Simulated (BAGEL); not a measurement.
**C2H7AlO (SMILES C[CH2][AlH][OH]), step by step**

Wanted: a series of 15 runs (PBE0/def2-SV(P), RI-MP2/def2-SV(P)) of C2H7AlO. 

The calculation is run with BAGEL 1.2.2.

1 further run of the same task is left out (set aside as unsound or not needed).

**1. Starting point**

The species is C2H7AlO (11 atoms), meant as a singlet with charge 0. As SMILES, `C[CH2][AlH][OH]`. One bond was lengthened or shortened from a relaxed shape.

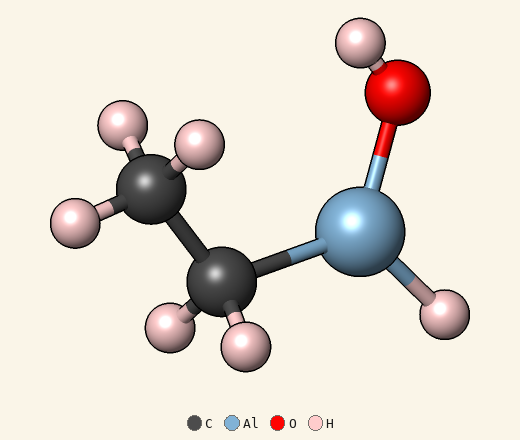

The structure, seen from a chosen angle (carbon dark grey, aluminium light blue, oxygen red, hydrogen pink).

**2. The energy at PBE0/def2-SV(P) (density fitting with svp-jkfit) (run 1)**

input.json

```json
{ "bagel": [

{
  "title": "molecule",
  "basis": "def2-sv_p_.json",
  "df_basis": "svp-jkfit",
  "angstrom": false,
  "geometry": [
    { "atom": "C", "xyz": [ -2.32918760,  1.64293356,  0.07677768 ] },
    { "atom": "C", "xyz": [  0.10383478,  0.80880845,  1.39127118 ] },
    { "atom": "Al", "xyz": [  2.14209338, -1.71567668, -0.38469344 ] },
    { "atom": "O", "xyz": [  1.21253710, -2.90412544, -3.22211721 ] },
    { "atom": "H", "xyz": [ -3.61306753,  0.05310697, -0.23521610 ] },
    { "atom": "H", "xyz": [ -3.37042670,  3.05191336,  1.17508651 ] },
    { "atom": "H", "xyz": [ -1.94935265,  2.48178299, -1.77383111 ] },
    { "atom": "H", "xyz": [ -0.32173154,  0.05669745,  3.27854066 ] },
    { "atom": "H", "xyz": [  1.31873971,  2.45060251,  1.76146852 ] },
    { "atom": "H", "xyz": [  4.72686077, -2.80189126,  0.65503388 ] },
    { "atom": "H", "xyz": [ -0.08277000, -2.47573020, -3.92647294 ] }
  ]
},
{ "title": "ks", "xc_func": "pbe0" },
{ "title": "print", "file": "orbitals.molden", "orbitals": true }

]}
```

The basis set def2-SV(P) is read from a file made from the Basis Set Exchange's data (not shown).

Run with:

```sh
BAGEL_NUM_THREADS=1 BAGEL input.json > input.out
```

Log:

```text
* using 1 threads per process

  ===============================================================
  ===============================================================

  *** Geometry ***

  { "atom" : "C", "xyz" : [     -2.329188,      1.642934,      0.076778 ] },
  { "atom" : "C", "xyz" : [      0.103835,      0.808808,      1.391271 ] },
  { "atom" : "Al", "xyz" : [      2.142093,     -1.715677,     -0.384693 ] },
  { "atom" : "O", "xyz" : [      1.212537,     -2.904125,     -3.222117 ] },
  { "atom" : "H", "xyz" : [     -3.613068,      0.053107,     -0.235216 ] },
  { "atom" : "H", "xyz" : [     -3.370427,      3.051913,      1.175087 ] },
  { "atom" : "H", "xyz" : [     -1.949353,      2.481783,     -1.773831 ] },
  { "atom" : "H", "xyz" : [     -0.321732,      0.056697,      3.278541 ] },
  { "atom" : "H", "xyz" : [      1.318740,      2.450603,      1.761469 ] },
  { "atom" : "H", "xyz" : [      4.726861,     -2.801891,      0.655034 ] },
  { "atom" : "H", "xyz" : [     -0.082770,     -2.475730,     -3.926473 ] },

  Number of auxiliary basis functions:      481

  Since a DF basis is specified, we compute 2- and 3-index integrals:
    o Being stored without compression. Storage requirement is 0.021 GB

  Number of basis functions:       74
  Number of electrons      :       40

    * METHOD: MOLECULE                             0.23

  *** Kohn-Sham DFT ***

    * Removing 20714 points whose weight is below 1.00e-10
    * Grid points: 143252

  === Nuclear Repulsion ===
   155.6317035106

       - DIIS with orbital gradients will be used.

  === KS iteration (pbe0 / def2-sv_p_.json) ===
      0       -368.78195958          0.13018088           0.44
      1       -347.19289869          0.14804603           0.41
      2       -325.80151272          0.17967566           0.41
      3       -364.21559576          0.17727506           0.42
      4       -393.84951024          0.06939872           0.41
      5       -397.51218611          0.01279442           0.41
      6       -397.54873944          0.00863221           0.42
      7       -397.57824852          0.00189039           0.42
      8       -397.57972127          0.00017894           0.41
      9       -397.57973501          0.00004684           0.41
     10       -397.57973592          0.00001552           0.41
     11       -397.57973601          0.00000445           0.41
     12       -397.57973602          0.00000175           0.41
     13       -397.57973602          0.00000017           0.41
     14       -397.57973602          0.00000007           0.41
     15       -397.57973602          0.00000002           0.40
     16       -397.57973602          0.00000001           0.42
    * SCF iteration converged.

    * Permanent dipole moment:
           (    0.567656,    -0.474018,    -0.140252) a.u.

    * METHOD: KS                                   7.88

    * METHOD: PRINT                                0.01

  ===============================================================
```

Wall time 8.4 s (1 thread of Arm Neoverse V1, shared host); peak memory 0.49 GiB.

**3. Bond 11-4 at 0.956 A: a single-point energy at RI-MP2/def2-SV(P) (density fitting with svp-jkfit) (run 2)**

mp2.json

```json
{ "bagel" : [

{
  "title" : "molecule",
  "basis" : "def2-sv_p_.json",
  "df_basis" : "svp-jkfit",
  "angstrom" : "false",
  "geometry" : [
    { "atom" : "C", "xyz" : [    -2.10057610,     1.56732373,     0.20109143 ] },
    { "atom" : "C", "xyz" : [     0.33244629,     0.73319862,     1.51558492 ] },
    { "atom" : "Al", "xyz" : [     2.37070489,    -1.79128651,    -0.26037969 ] },
    { "atom" : "O", "xyz" : [     1.44114861,    -2.97973527,    -3.09780347 ] },
    { "atom" : "H", "xyz" : [    -3.38445603,    -0.02250286,    -0.11090236 ] },
    { "atom" : "H", "xyz" : [    -3.14181519,     2.97630353,     1.29940025 ] },
    { "atom" : "H", "xyz" : [    -1.72074115,     2.40617316,    -1.64951737 ] },
    { "atom" : "H", "xyz" : [    -0.09312003,    -0.01891238,     3.40285440 ] },
    { "atom" : "H", "xyz" : [     1.54735121,     2.37499268,     1.88578227 ] },
    { "atom" : "H", "xyz" : [     4.95547228,    -2.87750109,     0.77934762 ] },
    { "atom" : "H", "xyz" : [    -0.08277000,    -2.47573020,    -3.92647294 ] }
  ]
},

{ "title" : "hf", "charge" : 0 },

{ "title" : "mp2", "charge" : 0, "ncore" : 8 }

]}
```

The basis set def2-SV(P) is read from a file made from the Basis Set Exchange's data (not shown).

Run with:

```sh
BAGEL_NUM_THREADS=1 BAGEL mp2.json > mp2.out
```

Log:

```text
* using 1 threads per process

  ===============================================================
  ===============================================================

  *** Geometry ***

  { "atom" : "C", "xyz" : [     -2.100576,      1.567324,      0.201091 ] },
  { "atom" : "C", "xyz" : [      0.332446,      0.733199,      1.515585 ] },
  { "atom" : "Al", "xyz" : [      2.370705,     -1.791287,     -0.260380 ] },
  { "atom" : "O", "xyz" : [      1.441149,     -2.979735,     -3.097803 ] },
  { "atom" : "H", "xyz" : [     -3.384456,     -0.022503,     -0.110902 ] },
  { "atom" : "H", "xyz" : [     -3.141815,      2.976304,      1.299400 ] },
  { "atom" : "H", "xyz" : [     -1.720741,      2.406173,     -1.649517 ] },
  { "atom" : "H", "xyz" : [     -0.093120,     -0.018912,      3.402854 ] },
  { "atom" : "H", "xyz" : [      1.547351,      2.374993,      1.885782 ] },
  { "atom" : "H", "xyz" : [      4.955472,     -2.877501,      0.779348 ] },
  { "atom" : "H", "xyz" : [     -0.082770,     -2.475730,     -3.926473 ] },

  Number of auxiliary basis functions:      481

  Since a DF basis is specified, we compute 2- and 3-index integrals:
    o Being stored without compression. Storage requirement is 0.021 GB

  Number of basis functions:       74
  Number of electrons      :       40

    * METHOD: MOLECULE                             0.23

  *** RHF ***

  === Nuclear Repulsion ===
   154.6976493277

      * DIIS with orbital gradients will be used.

  === RHF iteration (def2-sv_p_.json) ===
      0       -396.14859771          0.02371435           0.07
      1       -396.32959212          0.01496891           0.06
      2       -396.41957121          0.00184998           0.06
      3       -396.42139805          0.00069747           0.06
      4       -396.42163272          0.00008661           0.07
      5       -396.42163895          0.00001817           0.06
      6       -396.42163930          0.00000518           0.06
      7       -396.42163932          0.00000163           0.06
      8       -396.42163932          0.00000053           0.07
      9       -396.42163932          0.00000016           0.06
     10       -396.42163932          0.00000006           0.06
     11       -396.42163932          0.00000002           0.06
     12       -396.42163932          0.00000001           0.06
    * SCF iteration converged.

    * Permanent dipole moment:
           (    0.594434,    -0.504389,    -0.159588) a.u.

    * METHOD: HF                                   1.01

  *** RHF ***

  === Nuclear Repulsion ===
   154.6976493277

      * DIIS with orbital gradients will be used.

  === RHF iteration (def2-sv_p_.json) ===
      0       -396.42163932          0.00000000           0.06
    * SCF iteration converged.

    * Permanent dipole moment:
           (    0.594434,    -0.504389,    -0.159588) a.u.

  === DF-MP2 calculation ===

    * freezing 8 orbitals
    * 3-index integral transformation done
    * assembly done

      MP2 correlation energy:   -0.4940975503      0.04

      MP2 total energy:       -396.9157368724

    * METHOD: MP2                                  0.18

  ===============================================================
```

Wall time 1.6 s (1 thread of Arm Neoverse V1, shared host); peak memory 0.15 GiB.

Runs 3 to 9 aren't shown in full; the table further down has their settings and results.

**4. Bond 11-4 at 1.816 A: a single-point energy at RI-MP2/def2-SV(P) (density fitting with svp-jkfit) (run 10)**

calc.json

```json
{ "bagel": [

{
  "title": "molecule",
  "basis": "def2-sv_p_.json",
  "df_basis": "svp-jkfit",
  "angstrom": false,
  "geometry": [
    { "atom": "C", "xyz": [    -0.72906390,     1.11372521,     0.94688318 ] },
    { "atom": "C", "xyz": [     1.70395849,     0.27960010,     2.26137667 ] },
    { "atom": "Al", "xyz": [     3.74221709,    -2.24488503,     0.48541206 ] },
    { "atom": "O", "xyz": [     2.81266080,    -3.43333379,    -2.35201172 ] },
    { "atom": "H", "xyz": [    -2.01294383,    -0.47610138,     0.63488940 ] },
    { "atom": "H", "xyz": [    -1.77030299,     2.52270501,     2.04519200 ] },
    { "atom": "H", "xyz": [    -0.34922895,     1.95257464,    -0.90372561 ] },
    { "atom": "H", "xyz": [     1.27839216,    -0.47251090,     4.14864615 ] },
    { "atom": "H", "xyz": [     2.91886341,     1.92139416,     2.63157402 ] },
    { "atom": "H", "xyz": [     6.32698448,    -3.33109961,     1.52513937 ] },
    { "atom": "H", "xyz": [    -0.08277000,    -2.47573020,    -3.92647294 ] }
  ]
},

{
  "title": "hf"
},

{
  "title": "mp2",
  "ncore": 8
}

]}
```

The basis set def2-SV(P) is read from a file made from the Basis Set Exchange's data (not shown).

Run with:

```sh
BAGEL_NUM_THREADS=1 BAGEL calc.json > calc.out
```

Log:

```text
* using 1 threads per process

  ===============================================================
  ===============================================================

  *** Geometry ***

  { "atom" : "C", "xyz" : [     -0.729064,      1.113725,      0.946883 ] },
  { "atom" : "C", "xyz" : [      1.703958,      0.279600,      2.261377 ] },
  { "atom" : "Al", "xyz" : [      3.742217,     -2.244885,      0.485412 ] },
  { "atom" : "O", "xyz" : [      2.812661,     -3.433334,     -2.352012 ] },
  { "atom" : "H", "xyz" : [     -2.012944,     -0.476101,      0.634889 ] },
  { "atom" : "H", "xyz" : [     -1.770303,      2.522705,      2.045192 ] },
  { "atom" : "H", "xyz" : [     -0.349229,      1.952575,     -0.903726 ] },
  { "atom" : "H", "xyz" : [      1.278392,     -0.472511,      4.148646 ] },
  { "atom" : "H", "xyz" : [      2.918863,      1.921394,      2.631574 ] },
  { "atom" : "H", "xyz" : [      6.326984,     -3.331100,      1.525139 ] },
  { "atom" : "H", "xyz" : [     -0.082770,     -2.475730,     -3.926473 ] },

  Number of auxiliary basis functions:      481

  Since a DF basis is specified, we compute 2- and 3-index integrals:
    o Being stored without compression. Storage requirement is 0.021 GB

  Number of basis functions:       74
  Number of electrons      :       40

    * METHOD: MOLECULE                             0.23

  *** RHF ***

  === Nuclear Repulsion ===
   151.7988591075

      * DIIS with orbital gradients will be used.

  === RHF iteration (def2-sv_p_.json) ===
      0       -395.81784209          0.02729873           0.06
      1       -395.82087885          0.03080880           0.06
      2       -396.22079336          0.00351274           0.06
      3       -396.22785551          0.00143671           0.06
      4       -396.22944049          0.00037530           0.06
      5       -396.22965962          0.00014202           0.06
      6       -396.22969307          0.00004376           0.06
      7       -396.22969620          0.00002253           0.06
      8       -396.22969712          0.00001646           0.06
      9       -396.22969790          0.00000805           0.06
     10       -396.22969806          0.00000280           0.06
     11       -396.22969808          0.00000100           0.06
     12       -396.22969808          0.00000041           0.06
     13       -396.22969808          0.00000018           0.06
     14       -396.22969808          0.00000007           0.06
     15       -396.22969808          0.00000004           0.06
     16       -396.22969808          0.00000002           0.06
     17       -396.22969808          0.00000001           0.06
     18       -396.22969808          0.00000001           0.06
    * SCF iteration converged.

    * Permanent dipole moment:
           (    0.657460,    -0.514595,    -0.108652) a.u.

    * METHOD: HF                                   1.30

  *** RHF ***

  === Nuclear Repulsion ===
   151.7988591075

      * DIIS with orbital gradients will be used.

  === RHF iteration (def2-sv_p_.json) ===
      0       -396.22969808          0.00000001           0.06
    * SCF iteration converged.

    * Permanent dipole moment:
           (    0.657459,    -0.514595,    -0.108652) a.u.

  === DF-MP2 calculation ===

    * freezing 8 orbitals
    * 3-index integral transformation done
    * assembly done

      MP2 correlation energy:   -0.5327089579      0.04

      MP2 total energy:       -396.7624070385

    * METHOD: MP2                                  0.17

  ===============================================================
```

Wall time 1.8 s (1 thread of Arm Neoverse V1, shared host); peak memory 0.15 GiB.

Runs 11 to 14 aren't shown in full; the table further down has their settings and results.

[end of part 1 of 2]
